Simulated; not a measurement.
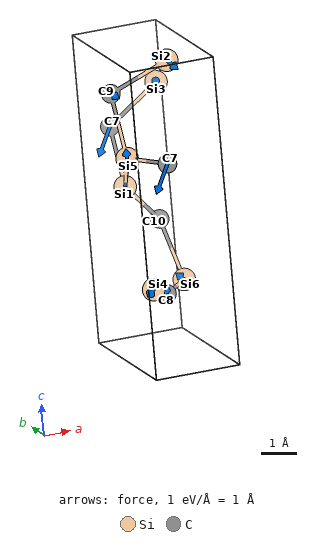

Starting geometry of a crystal of Si$_{3}$C$_{2}$ (a generated structure, set up in P1) (coarse preliminary run) with the computed forces as blue arrows. Style: ball-and-stick. Shown: the cell of the calculation, slightly off an axis.

The calculation used DFT PBE, scalar-relativistic, plane waves, PAW.

The input:
```yaml
crystal:
  lattice:
    - [2.9270657965, 0.0, 0.0]
    - [1.3083702472, 4.7029782316, 0.0]
    - [0.7609403304, 2.1333757713, 8.5671496183]
  atoms:
    - { symbol: Si, position: [0.3657615005, 0.8372904897, 0.5085719661] }
    - { symbol: Si, position: [0.6245942736, 0.2741487601, 0.9749248421] }
    - { symbol: Si, position: [0.8718349801, 0.8902628504, 0.8176205248] }
    - { symbol: Si, position: [0.2268471101, 0.2595966603, 0.2514939515] }
    - { symbol: Si, position: [0.1425653377, 0.4090909708, 0.6635610131] }
    - { symbol: Si, position: [0.9564927332, 0.8171927485, 0.1803343241] }
    - { symbol: C, position: [0.3562034459, 0.0073523938, 0.6842712821] }
    - { symbol: C, position: [0.5728646151, 0.5616199051, 0.1838446649] }
    - { symbol: C, position: [0.0585728109, 0.4749314148, 0.8700935067] }
    - { symbol: C, position: [0.8242631929, 0.9685138067, 0.3652839245] }
basis:
  ecutwfc: 420
kpoints:
  mp_grid: { grid: [6, 4, 2] }
hamiltonian:
  xc: pbe
scf:
  occupations: { method: gaussian, width: 0.1 }
  lower_state_search: "off"
output:
  forces: true
  stress: true
  eigenvalues: true
relax:
  adjacent_minimum: "off"
  f_tol: 0.04
  max_steps: 70
  cell: { stress_tol: 0.4 }
```

Command:
```bash
dft run input.yaml --threads 1 --pin off --max-ram 2560MiB --backend cpu --events-out ev --progress --plain --runs-dir out
```

**Is this structure relaxed? If not, where do the atoms go?**

It isn't relaxed: the largest force vector, on C7, is 1.05 eV/Å. The final displacements have little in common with the starting forces (cosine between the two patterns 0.18). Over 16 accepted moves (21 points after the start) the energy falls by 86.3 meV per atom. The largest force component goes from 0.76 to 0.015 eV/Å. Pressure: 0.44 GPa at the start and 0.02 GPa at the end. The line search rejected the trial steps at points 11, 16, 19 of the run, counted from 0. At 2 points the geometry stayed and the basis and grid were re-selected for the new cell (energy shift of 2.4 meV per atom at most each time). Si4 moves most relative to the cell: 1.05 Å roughly along −a. By element the largest moves are Si 1.05 Å, C 0.84 Å. The volume changes by +4.8 %, with a 2.927 → 2.970 Å (+1.5 %), b 4.882 → 4.919 Å (+0.8 %), c 8.862 → 8.969 Å (+1.2 %), α 75.2° → 74.2°, β 85.1° → 92.3°, γ 74.5° → 79.8°. Near-neighbour distances that change, for instance: Si2–Si4 2.614 → 3.848 Å, Si4–C10 2.082 → 3.153 Å, Si2–C8 2.566 → 3.444 Å, Si4–Si6 2.759 → 3.303 Å. Bond angles that change, for instance: C8–Si4–C10 168.2° → 129.2°, Si1–C10–Si4 80.4° → 108.9°, Si6–Si2–C9 139.9° → 112.7°. The space group stays P1 (No. 1).

Timing: the PBE cell relaxation behind this (10 atoms in its input) took 6.2 min on one thread of Arm Neoverse N1, with a peak memory of 0.4 GiB. The host was shared with other jobs. The program was a development build.
